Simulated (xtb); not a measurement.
# GFN1-xTB run of B2H4Cl2 (SMILES [BH2-]1[Cl+][BH2-][Cl+]1)

Aim: the energy change on altering one bond length of B2H4Cl2 at GFN1-xTB, from 2 runs. 

Program for the calculation: xtb 6.7.1.

11 further runs of the same task are left out: 11 set aside as unsound or not needed.

## 1. The molecule

The species is B2H4Cl2 (8 atoms), meant as a singlet with charge 0. SMILES: `[BH2-]1[Cl+][BH2-][Cl+]1`. Geometry: relaxed at GFN2-xTB.

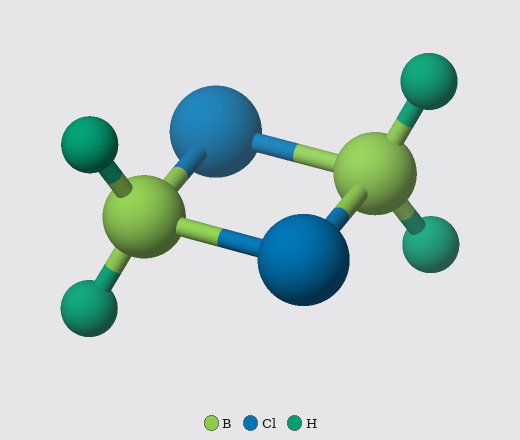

Viewed from a chosen angle; boron green, chlorine blue, hydrogen teal.

## 2. Energy and gradient at GFN1-xTB

in.coord

```
$coord angs
    -0.3506700     1.1588400    -0.4437800  B
    -1.1218000    -0.0302200     0.8082500  Cl
     0.3512200    -1.1596700     0.4436100  B
     1.1144900     0.0239400    -0.8196900  Cl
    -1.0431000     1.2748700    -1.3898400  H
     0.0123000     2.1456600     0.0870300  H
     1.0434900    -1.2595400     1.3918700  H
    -0.0059300    -2.1538800    -0.0774600  H
$end
```

Run with:

```sh
$ xtb in.coord --json --grad --gfn1 --parallel 1 > in.out
```

Standard output, cut to the lines that bear on the results:

```text
* xtb version 6.7.1
[...]
[WARNING] Please study the warnings concerning your input carefully
-1- prog_main_parseArguments: The use of '--gfn1' is discouraged, please use '--gfn 1' next time
########################################################################
[...]
          :  # basis functions                  36          :
[...]
          :  # electrons                        24          :
[...]
          :  Hamiltonian                  GFN1-xTB          :
[...]
          :  net charge                          0          :
          :  unpaired electrons                  0          :
[...]
   *** convergence criteria satisfied after 10 iterations ***
[...]
         ::                     SUMMARY                     ::
         :::::::::::::::::::::::::::::::::::::::::::::::::::::
         :: total energy             -13.475942269568 Eh    ::
         :: gradient norm              0.031541324957 Eh/a0 ::
         :: HOMO-LUMO gap              5.774757453877 eV    ::
         ::.................................................::
         :: SCC energy               -13.543904277869 Eh    ::
         :: -> electrostatic           0.005592520822 Eh    ::
         :: repulsion energy           0.070792388779 Eh    ::
         :: dispersion energy         -0.002830380478 Eh    ::
         :: halogen bond corr.         0.000000000000 Eh    ::
         :: add. restraining           0.000000000000 Eh    ::
         :: total charge              -0.000000000000 e     ::
         :::::::::::::::::::::::::::::::::::::::::::::::::::::
[...]
        12        2.0000           -0.4225122             -11.4971 (HOMO)
        13                         -0.2102937              -5.7224 (LUMO)
[...]
     #   Z sym  total        # sym  WBO       # sym  WBO       # sym  WBO
 ---------------------------------------------------------------------------
     1   5 B    3.394 --     5 H    0.974     6 H    0.974     4 Cl   0.715
                             2 Cl   0.715
     2  17 Cl   1.479 --     1 B    0.715     3 B    0.714
     3   5 B    3.393 --     8 H    0.975     7 H    0.974     4 Cl   0.714
                             2 Cl   0.714
     4  17 Cl   1.479 --     1 B    0.715     3 B    0.714
     5   1 H    1.007 --     1 B    0.974
     6   1 H    1.006 --     1 B    0.974
     7   1 H    1.006 --     3 B    0.974
     8   1 H    1.007 --     3 B    0.975
 ---------------------------------------------------------------------------
[...]
          | TOTAL ENERGY              -13.475942269568 Eh   |
          | GRADIENT NORM               0.031541324957 Eh/α |
          | HOMO-LUMO GAP               5.774757453877 eV   |
           -------------------------------------------------
[...]
```

Standard error:

```text
normal termination of xtb
```

Wall time 0.042 s (1 thread of Intel Xeon Platinum 8488C (Sapphire Rapids), shared host).

## 3. The distorted shape, same level

struc.tmol

```
$coord
     -0.270172254312      2.124120194220     -0.302356179940  b
     -1.727396760794     -0.122877551528      2.063637619875  cl
      1.056207615302     -2.257228722986      1.374567885792  b
      2.498578874445     -0.020529984618     -1.012723127448  cl
     -1.971173320597      2.409155144502     -2.626416957050  h
      0.415741637144      3.988939728523      0.700729344272  h
      2.364408319597     -2.445955671053      3.166519580729  h
      0.381291929892     -4.136013333350      0.389888294033  h
$end
```

Run with:

```sh
$ xtb struc.tmol --json --gfn1 --grad > run.log 2> xtb.err
```

Standard output, cut to the lines that bear on the results:

```text
* xtb version 6.7.1
[...]
[WARNING] Please study the warnings concerning your input carefully
-1- prog_main_parseArguments: The use of '--gfn1' is discouraged, please use '--gfn 1' next time
########################################################################
[...]
          :  # basis functions                  36          :
[...]
          :  # electrons                        24          :
[...]
          :  Hamiltonian                  GFN1-xTB          :
[...]
          :  net charge                          0          :
          :  unpaired electrons                  0          :
[...]
   *** convergence criteria satisfied after 10 iterations ***
[...]
         ::                     SUMMARY                     ::
         :::::::::::::::::::::::::::::::::::::::::::::::::::::
         :: total energy             -13.447990366937 Eh    ::
         :: gradient norm              0.092621705679 Eh/a0 ::
         :: HOMO-LUMO gap              5.523996113530 eV    ::
         ::.................................................::
         :: SCC energy               -13.503797617295 Eh    ::
         :: -> electrostatic           0.007186009527 Eh    ::
         :: repulsion energy           0.058821063967 Eh    ::
         :: dispersion energy         -0.003013813609 Eh    ::
         :: halogen bond corr.         0.000000000000 Eh    ::
         :: add. restraining           0.000000000000 Eh    ::
         :: total charge               0.000000000000 e     ::
         :::::::::::::::::::::::::::::::::::::::::::::::::::::
[...]
        12        2.0000           -0.4201272             -11.4322 (HOMO)
        13                         -0.2171241              -5.9082 (LUMO)
[...]
          | TOTAL ENERGY              -13.447990366937 Eh   |
          | GRADIENT NORM               0.092621705679 Eh/α |
          | HOMO-LUMO GAP               5.523996113530 eV   |
           -------------------------------------------------
[...]
```

Standard error:

```text
normal termination of xtb
```

Run time: 0.038 s. Hardware: 1 thread of Intel Xeon Platinum 8488C (Sapphire Rapids), shared host.

## 4. Results

Level: GFN1-xTB.

```
                                                         quantity         value
                                        first shape: total energy  -13.47594 Eh
                                       first shape: dipole moment        0.01 D
                                         first shape: HOMO energy     -11.50 eV
                                         first shape: LUMO energy      -5.72 eV
                                       first shape: HOMO–LUMO gap       5.77 eV
                                   first shape: dispersion energy  -7.43 kJ/mol
                            first shape: largest force on an atom    1.037 eV/Å
                                    distorted shape: total energy  -13.44799 Eh
                                   distorted shape: dipole moment        0.66 D
                                     distorted shape: HOMO energy     -11.43 eV
                                     distorted shape: LUMO energy      -5.91 eV
                                   distorted shape: HOMO–LUMO gap       5.52 eV
                               distorted shape: dispersion energy  -7.91 kJ/mol
                        distorted shape: largest force on an atom    3.337 eV/Å
energy change with the B1–H5 bond stretched from 1.178 to 1.532 Å      0.761 eV
```

With the B1–H5 bond stretched from 1.178 to 1.532 Å the energy rises by 0.76 eV (17.5 kcal/mol). The first shape isn't relaxed at this level, so the change isn't measured from a minimum. The largest force (first shape) is 1.04 eV/Å: the shape isn't a stationary point for this species at this level. Mulliken charges (first shape) run from -0.10 on H5 to +0.21 on B3.
